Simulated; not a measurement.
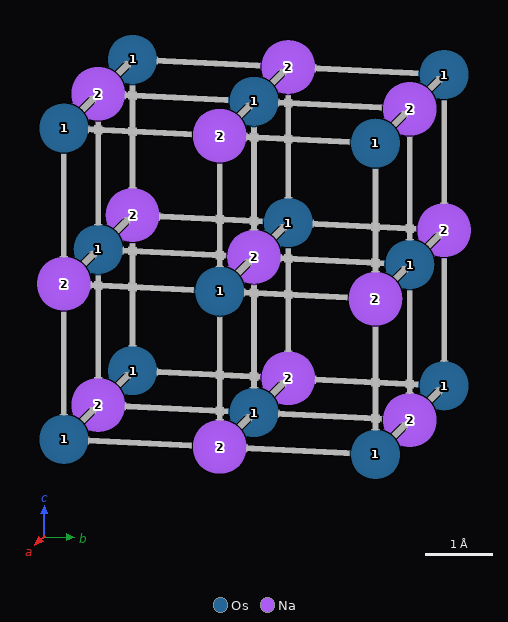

Figure 1. The structure as given in the input (ball-and-stick view of the cell 4 times as large as that of the calculation, set on its symmetry axes, seen slightly off an axis; atoms are numbered from 1 in the order of the input).

## Band-structure calculation of NaOs

NaOs (Fm-3m, 2 atoms in the cell), computed with DFT with r2SCAN, PAW plane waves, no spin polarisation.

The structure is a generated one, with these elements put on the sites of a known structure type; it need not be a known phase. Figures and captions count atoms from 1; the log counts them from 0 in places.

**What the program printed**
```
Engine: dft, aarch64-unknown-linux-gnu
Pseudopotentials: kind: paw
Pseudopotential: Os, paw, valence charge 16, recommended cutoff 500 eV (meta_gga), Os.paw
Pseudopotential: Na, paw, valence charge 9, recommended cutoff 500 eV (meta_gga), Na.paw
Functional definition: r2SCAN
  parameter k0 = 0.174
  parameter k1 = 0.065
  parameter a1 = 4.9479
  exchange = r2scan_x(k0 = k0, k1 = k1, a1 = a1)
  correlation = r2scan_c
Crystal: 2 atoms, lattice volume = 27.554 Å³
Basis set: ecut = 500 eV, 725 PW (Γ), exchange–correlation on 100×100×100 points (64 copies of the dense FFT grid, shifted against one another)
Bands: 17, of which v1, the nominal top of the filled ones, is band 13 counted from 1 (12 counted from 0)
Symmetry: 48 space group operations
Space group: Fm-3m (ITA 225), of the structure as read, at distance tolerance 9.1e-4 Å
k-points: 72 of 1728
Non-local potential: Os, projectors of the file, l = 0: 3, l = 1: 2, l = 2: 2, l = 3: 1
Non-local potential: Na, projectors of the file, l = 0: 3, l = 1: 2, l = 2: 1
PAW form: soft (Blöchl's): semilocal exchange-correlation on the pseudo side does not see the compensation charge
PAW frozen core: Os, regenerated for the run's functional (the file was generated under x = pbe(κ = 0.804, μ = 0.2195149727645171), c = pbe(β = 0.06672455060314922))
PAW frozen core: Na, regenerated for the run's functional (the file was generated under x = pbe(κ = 0.804, μ = 0.2195149727645171), c = pbe(β = 0.06672455060314922))
PAW one-centre angular grid: Os, 590 points (default); XC on 160 Gauss nodes
PAW one-centre angular grid: Na, 302 points (default); XC on 339 of its mesh's 2595 points in the sphere
Initial density: read from a saved state, or passed on in memory by an earlier SCF of this step, an earlier step, the calling program or the single point that the run made first
Initial wavefunctions: pseudopotential atomic-orbital guess
Functional: x = r2scan, c = r2scan; τ floored in thin density (d = 2e-4 eV/Å³)
iter 1 solved again at ethr=2.43e-6 eV; its pass at ethr=3.10e-3 eV (dr2=6.07e-4 eV) is discarded
SCF iter   1: F=—  HF=-12879.509985 eV  |F-HF|=—  |Δ(HF+E_count)|=         —  Δρ=3.31e-3  dr2=6.28e-4  dr2_τ=8.51e-3  ethr=2.43e-6  ⟨swp⟩=3.0  Hψ=8062  notcnv=0
preconditioner: auto → Kerker (q_TF=auto, 2.684 Å⁻¹)  [metal: Δε(μ)=0.077 eV  Ē_g=16.884 eV  σ=0.273 eV  W_gap=0.19  n_scr=14 (ndim 8)  ℏωp=27.4 eV  f_vac=0.000  D(μ)=1.93/eV (n_scr^D=14)]
SCF iter   2: F=—  HF=-12879.512804 eV  |F-HF|=—  |Δ(HF+E_count)|=   2.82e-3  S|Δr|=    0.00e0  Δρ=2.15e-3  dr2=7.54e-4  dr2_τ=1.73e-4  ethr=2.43e-6  ⟨swp⟩=2.0  Hψ=2176  notcnv=0
SCF iter   3: F=—  HF=-12879.513342 eV  |F-HF|=—  |Δ(HF+E_count)|=   5.38e-4  S|Δr|=    0.00e0  Δρ=9.05e-4  dr2=1.07e-4  dr2_τ=3.52e-5  ethr=2.43e-6  ⟨swp⟩=2.0  Hψ=1560  notcnv=0
SCF iter   4: F=—  HF=-12879.513468 eV  |F-HF|=—  |Δ(HF+E_count)|=   1.26e-4  S|Δr|=    0.00e0  Δρ=1.54e-4  dr2=4.32e-6  dr2_τ=6.79e-7  ethr=4.27e-7  ⟨swp⟩=2.0  Hψ=1561  notcnv=0
SCF iter   5: F=—  HF=-12879.513466 eV  |F-HF|=—  |Δ(HF+E_count)|=   1.98e-6  S|Δr|=    0.00e0  Δρ=4.49e-5  dr2=5.27e-7  dr2_τ=2.99e-8  ethr=1.73e-8  ⟨swp⟩=2.9  Hψ=2150  notcnv=0
SCF iter   6: F=-12879.513466 eV  HF=-12879.513466 eV  |F-HF|=1.17e-8  |Δ(HF+E_count)|=   1.30e-7  S|Δr|=    0.00e0  Δρ=1.80e-5  dr2=7.10e-8  dr2_τ=4.94e-9  ethr=4.00e-10  ⟨swp⟩=8.4  Hψ=8207  notcnv=0
SCF 1 converged in 6 iterations: F = -12879.513466 eV  dr2 = 7.10e-8
  Residual-converged pass: ⟨swp⟩=1.0  Hψ=1512  notcnv=0  max |occ|·‖R‖ = 7.1e-9 eV (tolerance 1.0e-8 eV)  dr2=7.10e-8  dr2_τ=4.94e-9  dr2_onsite=1.81e-8  max |Δocc| = 1.7e-10
  greatest PAW one-centre occupation: 1.000 electrons in one spin orbital (limit 2), on the Na atom at site 1 (counted from 0), in its partial waves of l = 0
```

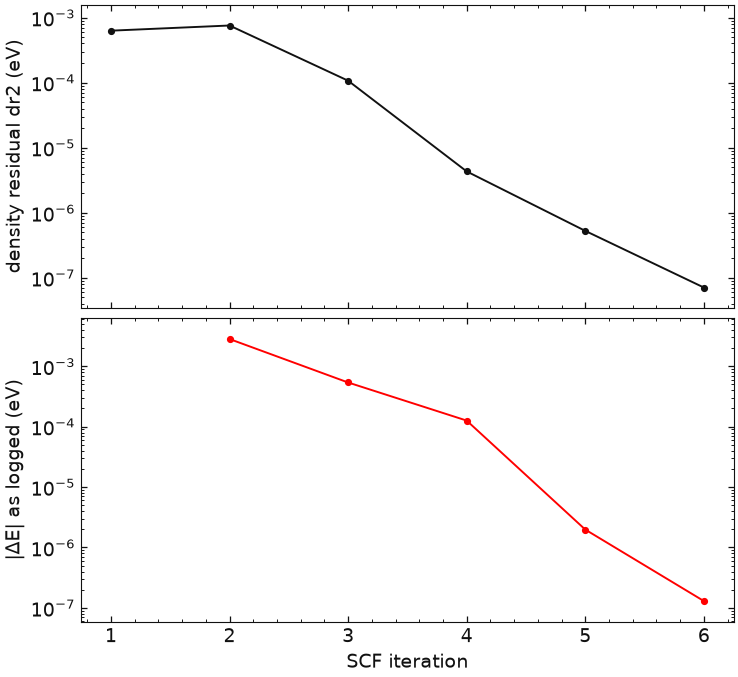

Figure 2. Convergence of the self-consistent field: density residual dr2 and size of the energy change against the SCF iteration. The residual falls almost steadily, with no more than small rises.

```
NSCF: frozen V_eff on 141 k-points
SCF converged after 6 iterations
Stability not checked: this state was not tested for a lower state beside it, because cold or Methfessel-Paxton smearing, or corrected tetrahedra, fill the levels in a way that the test cannot read (fill_not_monotonic; see scf.lower_state_search)
Free energy (F): -12879.513466 eV
Harris-Foulkes:  -12879.513466 eV  (|F-HF|=1.17e-8)
Internal energy: -12879.519383 eV  (E = F + TS)
E sigma→0 (E₀):  -12879.515439 eV
Entropy (-TS):   0.005917 eV (2.958 meV/atom)
Fermi energy:    15.742020 eV
--- Per-component energies (eV) ---
  E_band       = -322.062147
  E_kinetic    = 696.147390
  E_local      = -2088.086855  (includes V_loc(G=0)·N_el)
  E_nonlocal   = 117.958430
  E_hartree    = 783.818351
  E_xc         = -290.138436
  E_vxc        = -369.184707  (∫ρ·V_xc dr)
  E_paw        = -9307.296168  (= ΣΔE_a)
  E_vpaw       = -269.371200  (= ΣTr[D̂ρ^β])
  E_aug_tail   = -0.000146  (compensation charges beyond the density's cutoff)
  E_vtau       = 22.831643  (kinetic-family band-sum trace: ∫τ·v_τ [+ j·A + Jᵃ·Aᵃ] dr)
  E_ewald      = -2791.510669
  E_core_change = -0.411280  (= ΣΔE_core)
  E_smearing   = 0.005917  (= −TS)
  E_closure    = -0.000000  (closes the sum)
  Σ components = -12879.513466   (vs F -12879.513466, Δ=0.00e0)
--- Forces (eV/Å), atoms counted from 1 ---
  atom   1  Os    -0.00000000    -0.00000000     0.00000000
  atom   2  Na     0.00000000    -0.00000000    -0.00000000
  max |Σ_I F_I| component: 4.65e-29 eV/Å
--- Stress (GPa, compression-positive) ---
       36.517707      -0.000000       0.000000
        0.000000      36.517707      -0.000000
       -0.000000      -0.000000      36.517707
  P = ⅓ Tr σ = 36.5177 GPa (365.177 kbar)
--- Band table (eV; the first three rows and the last of 72) ---
  k-point 0: bands = ["-71.1990", "-37.4845", "-30.0903", "-30.0903", "-30.0903", "-7.9417", "-7.9417", "-7.9417", "8.7325", "13.9462", "13.9462", "13.9462", "14.7053", "14.7053", "27.0575", "31.9552", "31.9552"]
  k-point 1: bands = ["-71.1987", "-37.4852", "-30.0950", "-30.0913", "-30.0913", "-7.9553", "-7.9472", "-7.9472", "8.9238", "13.8792", "14.0227", "14.0227", "14.7294", "14.7294", "27.2624", "30.9847", "31.8623"]
  k-point 2: bands = ["-71.1979", "-37.4871", "-30.1081", "-30.0939", "-30.0939", "-7.9919", "-7.9623", "-7.9623", "9.4701", "13.7371", "14.1863", "14.1863", "14.8572", "14.8572", "27.1897", "29.3563", "31.2258"]
  k-point 71: bands = ["-71.1930", "-37.4810", "-30.1672", "-30.1672", "-30.1190", "-8.0471", "-8.0092", "-8.0092", "13.3616", "13.3616", "13.5708", "15.1613", "16.7259", "18.2199", "21.0289", "21.0289", "24.5641"]
--- Löwdin populations: 2 sites ---
  site symbol       q [e]
     0     Os     16.1968
     1     Na      8.6377
  spilling = 0.006621 (of n_electrons = 25.000000)
--- Bader charges: 2 sites ---
  site symbol  charge [e]  shift [e]
     0     Os     -0.6720     0.0008
     1     Na      0.6720     0.0008
  estimated error of the sums over rays = 1.1e-4 e
```

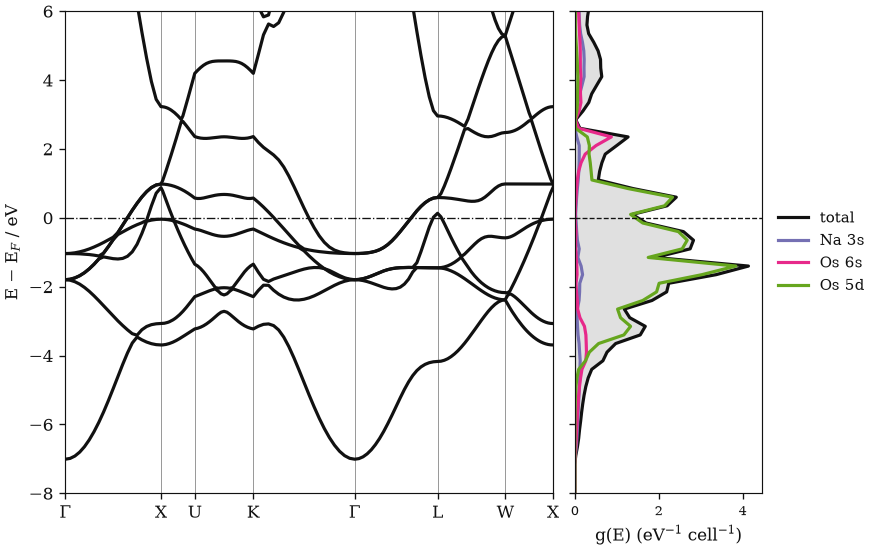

Figure 3. Band structure along Γ–X–U–K–Γ–L–W–X and density of states (projected on Löwdin-orthogonalised atomic shells), with energies from the Fermi level. Bands cross the Fermi level: a metal at this level of theory.

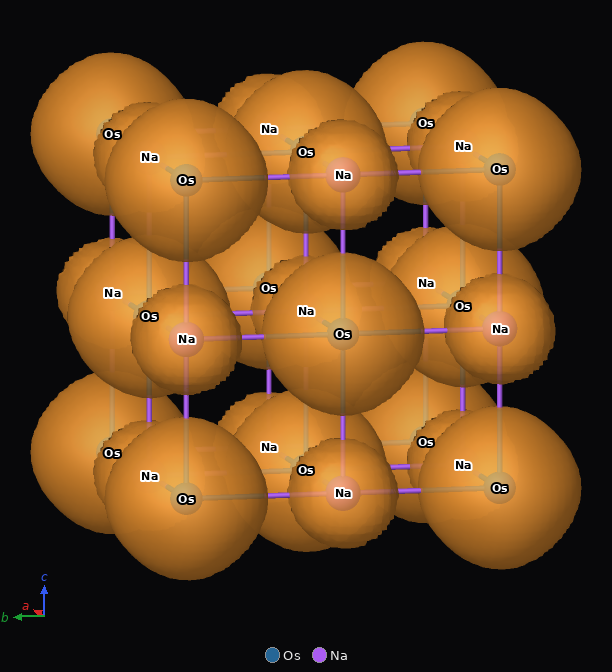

Figure 4. Isosurface of the valence pseudo-density at 0.4 e/Å³ (orange), seen at an oblique angle. Sticks mark near contacts. The outline is the cell set on symmetry axes. At this value the density breaks into separate islands; it holds about 85 % of the electrons treated as valence (semicore included). It is pinched off along the Na–Os (2.40 Å) contacts. On the grid the lowest density along these lines, outside the cores, is 0.32 e/Å³ (Na–Os, 2.40 Å). In a PAW calculation such maps are meaningful between the atoms, not at the nuclei.

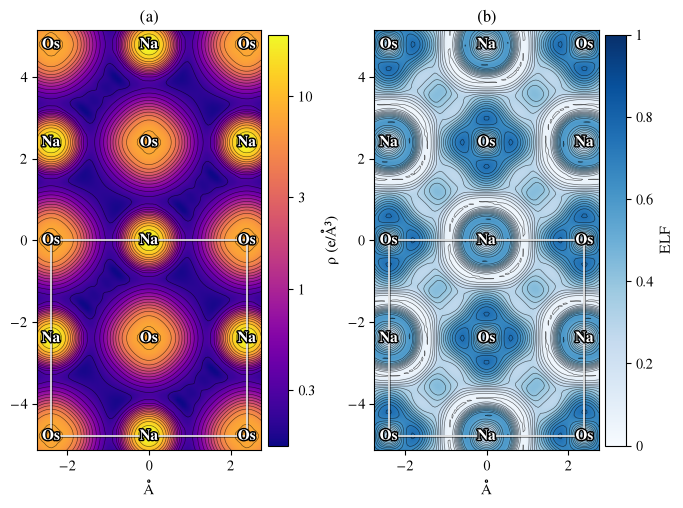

Figure 5. (a) valence pseudo-density; (b) electron localisation function on the (001) plane of the conventional cell. The plane passes through Os and Na nuclei. Na–Os (2.40 Å): ρ at the midpoint is about 0.42 e/Å³; the ELF is about 0.30 at the midpoint; no shared electron pair. Away from the nuclei the density in this plane falls to 0.17 e/Å³ at its lowest. The strong features right at Os and Na lie inside the PAW spheres (semicore, d or f shells) and say nothing about bonding.

This output came from the following input.

**Input**
```yaml
crystal:
  lattice:
    - [0.0, 2.39727723, 2.39727723]
    - [2.39727723, 0.0, 2.39727723]
    - [2.39727723, 2.39727723, 0.0]
  atoms:
    - { symbol: Os, position: [0.0, 0.0, 0.0] }
    - { symbol: Na, position: [0.5, 0.5, 0.5] }
  symmetry: { tolerance: 0.0003 }
kpoints:
  mp_grid: { grid: [12, 12, 12], shift: [0, 0, 0] }
  band_path:
    path:
      - [0.0, 0.0, 0.0]
      - [0.5, 0.0, 0.5]
      - [0.625, 0.25, 0.625]
      - [0.375, 0.375, 0.75]
      - [0.0, 0.0, 0.0]
      - [0.5, 0.5, 0.5]
      - [0.5, 0.25, 0.75]
      - [0.5, 0.0, 0.5]
    npoints: 20
magnetization:
  spin_polarized: false
scf:
  occupations: { method: cold, width: 0.2725 }
  lower_state_search: "off"
  max_iter: 200
hamiltonian:
  pseudopotentials: { kind: paw }
  xc: r2scan
basis:
  ecutwfc: 500
  fft_grid_basis: typed
output:
  forces: true
  stress: true
  eigenvalues: true
  bader: true
  populations: true
  elf: true
  write_potential: true
  volumetric_format: npy
  dos:
    e_range: [-12, 8]
    de: 0.05
    projected: { site_lists: { Na: [Na], Os: [Os] } }
  write_density: true
checkpoint:
  read: saved_state
```

Launch command:
```bash
dft run input.yaml --threads 1 --pin off --max-ram 2560MiB --backend cpu --events-out ev --progress --plain --runs-dir out
```

**Results in brief**

| quantity | value |
| --- | --- |
| outcome | converged |
| space group (tolerance 0.01 Å) | Fm-3m (225) |
| electrons treated | 25 |
| free energy | −12879.5135 eV |
| Fermi energy | 15.742 eV |
| pressure | 36.52 GPa |
| electronic character | metal |
| largest force (length of the vector) | under 0.001 eV/Å |
| hardware | 1 thread of Arm Neoverse V2, 24 GiB of memory available, shared host |
| wall time | 15 s |
| peak memory | 0.41 GiB |

**Remarks**

Spin–orbit coupling is left out, which matters for Os. The cell is under a pressure of 37 GPa at this level, so it is not at its equilibrium volume.
